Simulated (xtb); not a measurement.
## Frequency calculation, with input and output: C2H5FSSi (part 1 of 2)

- system: C2H5FSSi, SMILES FC1([SiH3])CS1
- method: GFN2-xTB (xtb 6.7.1)

The geometry was optimised with GFN2-xTB.

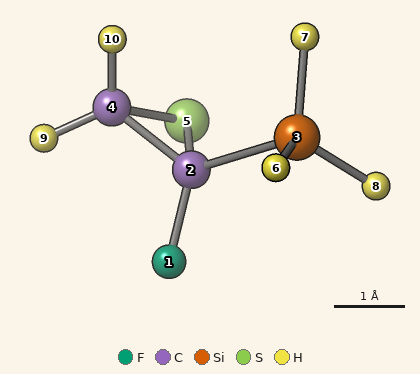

Figure 1. The structure as given in the input (ball-and-stick view, seen at a tilt; atoms are numbered from 1 in the order of the input).

**Input file (start.xyz)**
```
10
C2H5FSSi
F     -1.89800    -0.08695    -0.00282
C     -0.55734     0.07327    -0.21703
Si     0.50917    -1.29151     0.58516
C     -0.12185     1.47698    -0.38492
S     -0.11998     0.53117    -1.91794
H      0.16123    -1.28182     2.00468
H      1.89199    -0.89040     0.34532
H      0.15969    -2.54445    -0.07221
H     -0.87774     2.25017    -0.32697
H      0.85282     1.76354    -0.01326
```

**File xtb.inp**
```
$chrg 0
$spin 0
$symmetry
   desy=0.0001
$end
```

Run on 1 thread of Intel Xeon @ 2.70GHz, 189 GiB of memory available, shared host.

Launch command:
```bash
xtb start.xyz --gfn 2 --hess --input xtb.inp > out.txt
```

**Output**
```
* xtb version 6.7.1
   ID    Z sym.   atoms
    1    9 F      1
    2    6 C      2, 4
    3   14 Si     3
    4   16 S      5
    5    1 H      6-10

           -------------------------------------------------
          |                Calculation Setup                |
           -------------------------------------------------

          program call               : xtb start.xyz --gfn 2 --hess --input xtb.inp
          coordinate file            : start.xyz
          omp threads                :                     1

           -------------------------------------------------
          |                 G F N 2 - x T B                 |
           -------------------------------------------------

      * Hamiltonian:
        H0-scaling (s, p, d)           1.850000    2.230000    2.230000
        zeta-weighting                 0.500000
      * Dispersion:
        s8                             2.700000
        a1                             0.520000
        a2                             5.000000
        s9                             5.000000
      * Repulsion:
        kExp                           1.500000    1.000000
        rExp                           1.000000
      * Coulomb:
        alpha                          2.000000
        third order                    shell-resolved
        anisotropic                    true
        a3                             3.000000
        a5                             4.000000
        cn-shift                       1.200000
        cn-exp                         4.000000
        max-rad                        5.000000

          ...................................................
          :                      SETUP                      :
          :.................................................:
          :  # basis functions                  37          :
          :  # atomic orbitals                  35          :
          :  # shells                           17          :
          :  # electrons                        30          :
          :  max. iterations                   250          :
          :  Hamiltonian                  GFN2-xTB          :
          :  restarted?                      false          :
          :  GBSA solvation                  false          :
          :  PC potential                    false          :
          :  electronic temp.          300.0000000     K    :
          :  accuracy                    1.0000000          :
          :  -> integral cutoff          0.2500000E+02      :
          :  -> integral neglect         0.1000000E-07      :
          :  -> SCF convergence          0.1000000E-05 Eh   :
          :  -> wf. convergence          0.1000000E-03 e    :
          :  Broyden damping             0.4000000          :
          :  net charge                          0          :
          :  unpaired electrons                  0          :
          ...................................................

 iter      E             dE          RMSdq      gap      omega  full diag
   1    -16.5392320 -0.165392E+02  0.692E+00    4.51       0.0  T
   2    -16.6231973 -0.839652E-01  0.394E+00    3.53       1.0  T
   3    -16.6251556 -0.195833E-02  0.174E+00    3.70       1.0  T
   4    -16.6277265 -0.257090E-02  0.121E+00    3.52       1.0  T
   5    -16.6283172 -0.590681E-03  0.512E-01    3.55       1.0  T
   6    -16.6284091 -0.919503E-04  0.154E-01    3.56       1.0  T
   7    -16.6284502 -0.411080E-04  0.718E-02    3.55       1.0  T
   8    -16.6284535 -0.331977E-05  0.172E-02    3.56       1.8  T
   9    -16.6284538 -0.257726E-06  0.115E-02    3.56       2.8  T
  10    -16.6284539 -0.139790E-06  0.263E-03    3.56      12.0  T
  11    -16.6284540 -0.774548E-08  0.774E-04    3.56      40.9  T
  12    -16.6284540 -0.108518E-08  0.217E-04    3.56     145.5  T

   *** convergence criteria satisfied after 12 iterations ***

         #    Occupation            Energy/Eh            Energy/eV
      -------------------------------------------------------------
         1        2.0000           -0.8232870             -22.4028
       ...           ...                  ...                  ...
         9        2.0000           -0.5033086             -13.6957
        10        2.0000           -0.4738271             -12.8935
        11        2.0000           -0.4611193             -12.5477
        12        2.0000           -0.4581954             -12.4681
        13        2.0000           -0.4406657             -11.9911
        14        2.0000           -0.4241344             -11.5413
        15        2.0000           -0.3716486             -10.1131 (HOMO)
        16                         -0.2408616              -6.5542 (LUMO)
        17                         -0.2156520              -5.8682
        18                         -0.2091791              -5.6921
        19                         -0.2056190              -5.5952
        20                         -0.1676197              -4.5612
       ...                                ...                  ...
        35                          0.6583115              17.9136
      -------------------------------------------------------------
                  HL-Gap            0.1307870 Eh            3.5589 eV
             Fermi-level           -0.3062551 Eh           -8.3336 eV

 SCC (total)                   0 d,  0 h,  0 min,  0.015 sec
 SCC setup                      ...        0 min,  0.000 sec (  0.919%)
 Dispersion                     ...        0 min,  0.000 sec (  0.440%)
 classical contributions        ...        0 min,  0.000 sec (  0.158%)
 integral evaluation            ...        0 min,  0.003 sec ( 17.126%)
 iterations                     ...        0 min,  0.008 sec ( 50.403%)
 molecular gradient             ...        0 min,  0.005 sec ( 29.489%)
 printout                       ...        0 min,  0.000 sec (  1.343%)

         :::::::::::::::::::::::::::::::::::::::::::::::::::::
         ::                     SUMMARY                     ::
         :::::::::::::::::::::::::::::::::::::::::::::::::::::
         :: total energy             -16.510121572183 Eh    ::
         :: gradient norm              0.000025518591 Eh/a0 ::
         :: HOMO-LUMO gap              3.558894526655 eV    ::
         ::.................................................::
         :: SCC energy               -16.628448646072 Eh    ::
         :: -> isotropic ES            0.029424843144 Eh    ::
         :: -> anisotropic ES          0.001166338876 Eh    ::
         :: -> anisotropic XC          0.002047674208 Eh    ::
         :: -> dispersion             -0.006721066809 Eh    ::
         :: repulsion energy           0.118327073889 Eh    ::
         :: add. restraining           0.000000000000 Eh    ::
         :: total charge               0.000000000000 e     ::
         :::::::::::::::::::::::::::::::::::::::::::::::::::::

           -------------------------------------------------
          |                Numerical Hessian                |
           -------------------------------------------------
step length          :   0.00500
SCC accuracy         :   0.30000
Hessian scale factor :   1.00000
frozen atoms in %    :   0.00000    0
RMS gradient         :   0.00003
estimated CPU  time      0.01 min

writing file <hessian>.

 projected vibrational frequencies (cm⁻¹)
eigval :       -0.00    -0.00     0.00     0.00     0.00     0.00
eigval :       85.82   144.59   209.72   319.68   360.48   502.88
eigval :      555.79   564.88   683.61   744.03   750.11   762.66
eigval :      777.95   888.08   897.88  1022.33  1120.63  1228.40
eigval :     1408.41  2293.19  2311.84  2331.27  3046.84  3060.50
           -------------------------------------------------
          |                Property Printout                |
           -------------------------------------------------

    * Orbital Energies and Occupations

         #    Occupation            Energy/Eh            Energy/eV
      -------------------------------------------------------------
         1        2.0000           -0.8232883             -22.4028
       ...           ...                  ...                  ...
         3        2.0000           -0.7243431             -19.7104
         4        2.0000           -0.6376372             -17.3510
         5        2.0000           -0.5907964             -16.0764
         6        2.0000           -0.5499857             -14.9659
         7        2.0000           -0.5371571             -14.6168
         8        2.0000           -0.5302325             -14.4284
         9        2.0000           -0.5033094             -13.6957
        10        2.0000           -0.4738270             -12.8935
        11        2.0000           -0.4611202             -12.5477
        12        2.0000           -0.4581962             -12.4682
        13        2.0000           -0.4406661             -11.9911
        14        2.0000           -0.4241347             -11.5413
        15        2.0000           -0.3716482             -10.1131 (HOMO)
        16                         -0.2408615              -6.5542 (LUMO)
        17                         -0.2156538              -5.8682
        18                         -0.2091807              -5.6921
        19                         -0.2056203              -5.5952
        20                         -0.1676196              -4.5612
        21                         -0.1144254              -3.1137
        22                         -0.1066148              -2.9011
        23                         -0.0223647              -0.6086
        24                          0.0003069               0.0084
        25                          0.0043572               0.1186
        26                          0.0461739               1.2565
       ...                                ...                  ...
        35                          0.6583100              17.9135
      -------------------------------------------------------------
                  HL-Gap            0.1307866 Eh            3.5589 eV
             Fermi-level           -0.3062549 Eh           -8.3336 eV

     #   Z          covCN         q      C6AA      α(0)
     1   9 F        0.798    -0.242    11.682     4.038
     2   6 C        3.604     0.093    19.563     6.394
     3  14 Si       3.688     0.455    98.360    18.998
     4   6 C        3.803    -0.015    20.839     6.499
     5  16 S        1.998    -0.214   150.200    20.627
     6   1 H        0.919    -0.066     4.509     3.321
     7   1 H        0.919    -0.067     4.523     3.326
     8   1 H        0.920    -0.055     4.221     3.213
     9   1 H        0.925     0.066     2.135     2.285
    10   1 H        0.925     0.046     2.367     2.406

 Mol. C6AA /au·bohr⁶  :       1891.188954
 Mol. C8AA /au·bohr⁸  :      68728.790194
 Mol. α(0) /au        :         71.106770

Wiberg/Mayer (AO) data.
largest (>0.10) Wiberg bond orders for each atom
```
